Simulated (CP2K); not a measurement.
# BLYP-D3(BJ)/DZVP-MOLOPT-SR-GTH (core potential) run of C2H6Se (dimethyl selenide)

Aim: the energy change on altering one bond length of C2H6Se (dimethyl selenide) at BLYP-D3(BJ)/DZVP-MOLOPT-SR-GTH (core potential), from 2 runs. 

The calculation is run with CP2K 2026.2.

2 further runs of the same task are left out: 2 set aside as unsound or not needed.

## 1. The molecule

C2H6Se has 9 atoms, charge 0, and is taken as a singlet. SMILES: `C[Se]C`. The coordinates come from a PBE0-D4/def2-TZVP relaxation.

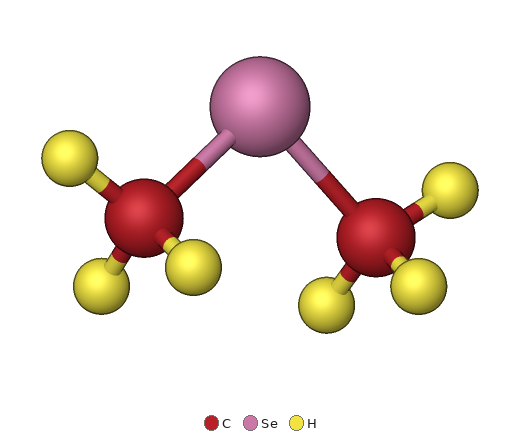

Viewed from a chosen angle; carbon red, selenium pink, hydrogen yellow.

## 2. The energy at BLYP-D3(BJ)/DZVP-MOLOPT-SR-GTH (core potential)

File molecule.xyz:

```xyz
9

C     -0.594400     0.668400    -1.138000
Se     1.137100     0.569700    -0.268200
C      0.625700    -0.672800     1.131400
H     -0.892600    -0.313800    -1.503200
H     -0.489400     1.349300    -1.982000
H     -1.343000     1.060700    -0.450400
H     -0.158200    -0.242200     1.753800
H      0.291600    -1.615500     0.699100
H      1.511500    -0.850200     1.740300
```

File molecule.inp:

```
&global
    project_name molecule
    run_type ENERGY
    print_level MEDIUM
&end global

&force_eval
    method QUICKSTEP
    &dft
        basis_set_file_name BASIS_MOLOPT
        potential_file_name GTH_POTENTIALS
        &qs
            method GPW
            eps_default 1.0E-10
        &end qs
        ! real-space grids
        &mgrid
            cutoff 400
            rel_cutoff 50
            ngrids 4
        &end mgrid
        &poisson
            periodic NONE
            poisson_solver MULTIPOLE
        &end poisson
        &scf
            scf_guess ATOMIC
            eps_scf 1.0E-06
            max_scf 150
            added_mos 10
            &diagonalization
                algorithm STANDARD
            &end diagonalization
            &mixing
                method DIRECT_P_MIXING
                alpha 0.4
            &end mixing
        &end scf
        &xc
            &xc_functional BLYP
            &end xc_functional
            &vdw_potential
                potential_type PAIR_POTENTIAL
                &pair_potential
                    type DFTD3(BJ)
                    parameter_file_name dftd3.dat
                    reference_functional BLYP
                    r_cutoff 15
                &end pair_potential
            &end vdw_potential
        &end xc
        &print
            &moments
                periodic F
                reference COM
                max_moment 1
            &end moments
            &mo ON
                energies T
                occupation_numbers T
                ndigits 6
                &each
                    qs_scf 0
                &end each
                add_last NUMERIC
            &end mo
            &hirshfeld OFF
            &end hirshfeld
        &end print
    &end dft
    ! atoms, cell and kinds
    &subsys
        ! vacuum box
        &cell
            abc 9.9 10 10.7
            periodic NONE
        &end cell
        &topology
            coord_file_name molecule.xyz
            coord_file_format XYZ
            &center_coordinates
            &end center_coordinates
        &end topology
        &kind C
            basis_set DZVP-MOLOPT-SR-GTH-q4
            potential GTH-BLYP-q4
        &end kind
        &kind Se
            basis_set DZVP-MOLOPT-SR-GTH-q6
            potential GTH-BLYP-q6
        &end kind
        &kind H
            basis_set DZVP-MOLOPT-SR-GTH-q1
            potential GTH-BLYP-q1
        &end kind
    &end subsys
&end force_eval
```

Command:

```sh
$ OMP_NUM_THREADS=1 cp2k.psmp -i molecule.inp -o molecule.out
```

What it wrote:

```text
CP2K| version string:                                       CP2K version 2026.2
[...]
 GLOBAL| Method name                                                        CP2K
[...]
 GLOBAL| Run type                                                         ENERGY
[...]
 DFT| Spin restricted Kohn-Sham (RKS) calculation                            RKS
 DFT| Multiplicity                                                             1
[...]
 DFT| Charge                                                                   0
[...]
 FUNCTIONAL| BECKE88:
 FUNCTIONAL| LYP:
[...]
 QS| Method:                                                                 GPW
[...]
 QS| Density cutoff [a.u.]:                                                200.0
[...]
 QS| Relative density cutoff [a.u.]:                                        25.0
[...]
                             - Atoms:                                          9
[...]
                             - Spherical basis functions:                     69
[...]
 Number of electrons:                                                         20
[...]
     1 P_Mix/Diag. 0.40E+00    0.8     0.88371743       -23.3784565086 -2.34E+01
[...]
    12 DIIS/Diag.  0.42E-06    0.9     0.00000047       -24.2704399695 -1.28E-11
  *** SCF run converged in    12 steps ***
[...]
  Overlap energy of the core charge distribution:               0.00000188188749
  Self energy of the core charge distribution:                -55.07739540567069
  Core Hamiltonian energy:                                     15.94880815908158
  Hartree energy:                                              22.49632170642455
  Exchange-correlation energy:                                 -7.62516075424128
  Dispersion energy:                                           -0.01301555699935
  Total energy:                                               -24.27043996951769
[...]
                     Mulliken Population Analysis
 #  Atom  Element  Kind  Atomic population                           Net charge
       1     C        1          4.260328                             -0.260328
       2     Se       2          5.900124                              0.099876
       3     C        1          4.260307                             -0.260307
       4     H        3          0.929641                              0.070359
       5     H        3          0.930423                              0.069577
       6     H        3          0.929616                              0.070384
       7     H        3          0.929793                              0.070207
       8     H        3          0.929433                              0.070567
       9     H        3          0.930335                              0.069665
 # Total charge                             20.000000                 -0.000000
[...]
  Dipole moment [Debye]
    X= -0.9710868E+00 Y= -0.5011506E+00 Z=  0.2283785E+00  Total=      1.1163862
 ENERGY| Total FORCE_EVAL ( QS ) energy [hartree]            -24.270439969517689
[...]
```

Wall time 12 s (1 thread of Arm Neoverse V2, shared host); peak memory 0.85 GiB.

## 3. The distorted shape, same level

File calc.inp:

```
&GLOBAL
  PROJECT_NAME calc
  RUN_TYPE ENERGY
  PRINT_LEVEL MEDIUM
&END

&FORCE_EVAL
  METHOD Quickstep
  &DFT
    BASIS_SET_FILE_NAME BASIS_MOLOPT
    POTENTIAL_FILE_NAME GTH_POTENTIALS
    CHARGE 0
    MULTIPLICITY 1
    ! Quickstep
    &QS
      METHOD GPW
      EPS_DEFAULT 1.0E-10
    &END
    &MGRID
      CUTOFF 400
      REL_CUTOFF 50
      NGRIDS 4
    &END
    ! no periodic images
    &POISSON
      PERIODIC NONE
      POISSON_SOLVER MULTIPOLE
    &END
    &SCF
      SCF_GUESS ATOMIC
      EPS_SCF 1.0E-06
      MAX_SCF 100
      ADDED_MOS 3
      &DIAGONALIZATION
        ALGORITHM STANDARD
      &END
      &MIXING
        METHOD BROYDEN_MIXING
        ALPHA 0.4
        NBUFFER 4
      &END
    &END
    &XC
      &XC_FUNCTIONAL BLYP
      &END
      &VDW_POTENTIAL
        POTENTIAL_TYPE PAIR_POTENTIAL
        &PAIR_POTENTIAL
          TYPE DFTD3(BJ)
          PARAMETER_FILE_NAME dftd3.dat
          REFERENCE_FUNCTIONAL BLYP
          R_CUTOFF 15
        &END
      &END
    &END
    ! extra output
    &PRINT
      &MOMENTS
        PERIODIC F
        REFERENCE COM
        MAX_MOMENT 1
      &END
      &MO ON
        ENERGIES T
        OCCUPATION_NUMBERS T
        NDIGITS 6
        &EACH
          QS_SCF 0
        &END
        ADD_LAST NUMERIC
      &END
      &HIRSHFELD OFF
      &END
    &END
  &END
  ! structure
  &SUBSYS
    &CELL
      ABC [angstrom] 9.9 10.3 11.2
      PERIODIC NONE
    &END
    &COORD
      SCALED T
      C    0.43144949   0.56128985   0.42741848
      Se   0.60634848   0.55170733   0.50507920
      C    0.55469192   0.43107626   0.63004348
      H    0.40132828   0.46593063   0.39481134
      H    0.44735828   0.66044801   0.31438509
      H    0.35583333   0.59937723   0.48881134
      H    0.47551010   0.47288209   0.68561491
      H    0.52094444   0.33955199   0.59144527
      H    0.64416667   0.41385296   0.68440955
    &END
    &KIND C
      BASIS_SET DZVP-MOLOPT-SR-GTH-q4
      POTENTIAL GTH-BLYP-q4
    &END
    &KIND Se
      BASIS_SET DZVP-MOLOPT-SR-GTH-q6
      POTENTIAL GTH-BLYP-q6
    &END
    &KIND H
      BASIS_SET DZVP-MOLOPT-SR-GTH-q1
      POTENTIAL GTH-BLYP-q1
    &END
  &END
&END
```

Command:

```sh
$ OMP_NUM_THREADS=1 cp2k.psmp -i calc.inp > calc.out 2>&1
```

What it wrote:

```text
CP2K| version string:                                       CP2K version 2026.2
[...]
 GLOBAL| Method name                                                        CP2K
[...]
 GLOBAL| Run type                                                         ENERGY
[...]
 DFT| Spin restricted Kohn-Sham (RKS) calculation                            RKS
 DFT| Multiplicity                                                             1
[...]
 DFT| Charge                                                                   0
[...]
 FUNCTIONAL| BECKE88:
 FUNCTIONAL| LYP:
[...]
 QS| Method:                                                                 GPW
[...]
 QS| Density cutoff [a.u.]:                                                200.0
[...]
 QS| Relative density cutoff [a.u.]:                                        25.0
[...]
                             - Atoms:                                          9
[...]
                             - Spherical basis functions:                     69
[...]
 Number of electrons:                                                         20
[...]
     1 NoMix/Diag. 0.40E+00    0.8     0.87939986       -23.2927777002 -2.33E+01
[...]
    17 Broy./Diag. 0.40E+00    1.0     0.00000086       -24.1945789492 -4.50E-06
  *** SCF run converged in    17 steps ***
[...]
  Overlap energy of the core charge distribution:               0.00000157241780
  Self energy of the core charge distribution:                -55.07739540567069
  Core Hamiltonian energy:                                     15.69303784688697
  Hartree energy:                                              22.72180115823104
  Exchange-correlation energy:                                 -7.51777059475976
  Dispersion energy:                                           -0.01425352634664
  Total energy:                                               -24.19457894924129
[...]
                     Mulliken Population Analysis
 #  Atom  Element  Kind  Atomic population                           Net charge
       1     C        1          4.299146                             -0.299146
       2     Se       2          5.924552                              0.075448
       3     C        1          4.261159                             -0.261159
       4     H        3          0.943675                              0.056325
       5     H        3          0.838575                              0.161425
       6     H        3          0.943620                              0.056380
       7     H        3          0.929677                              0.070323
       8     H        3          0.929331                              0.070669
       9     H        3          0.930266                              0.069734
 # Total charge                             20.000000                 -0.000000
[...]
  Dipole moment [Debye]
    X= -0.9240411E+00 Y= -0.4561869E+00 Z=  0.1911514E+00  Total=      1.0480922
 ENERGY| Total FORCE_EVAL ( QS ) energy [hartree]            -24.194578949241286
[...]
```

Wall time 19 s (1 thread of Arm Neoverse V2, shared host); peak memory 1.2 GiB.

## 4. Outcome

Level: BLYP-D3(BJ)/DZVP-MOLOPT-SR-GTH (core potential).

| quantity | value |
| --- | --- |
| first shape: total energy | -24.27044 Eh |
| first shape: dipole moment | 1.12 D |
| first shape: HOMO energy | -4.47 eV |
| first shape: LUMO energy | 0.21 eV |
| first shape: HOMO–LUMO gap | 4.67 eV |
| first shape: dispersion energy | -34.17 kJ/mol |
| distorted shape: total energy | -24.19458 Eh |
| distorted shape: dipole moment | 1.05 D |
| distorted shape: HOMO energy | -4.47 eV |
| distorted shape: LUMO energy | -0.20 eV |
| distorted shape: HOMO–LUMO gap | 4.27 eV |
| distorted shape: dispersion energy | -37.42 kJ/mol |
| energy change with the C1–H5 bond stretched from 1.089 to 1.634 Å | 2.064 eV |

With the C1–H5 bond stretched from 1.089 to 1.634 Å the energy rises by 2.06 eV (48 kcal/mol). The first shape isn't relaxed at this level, so the change isn't measured from a minimum.
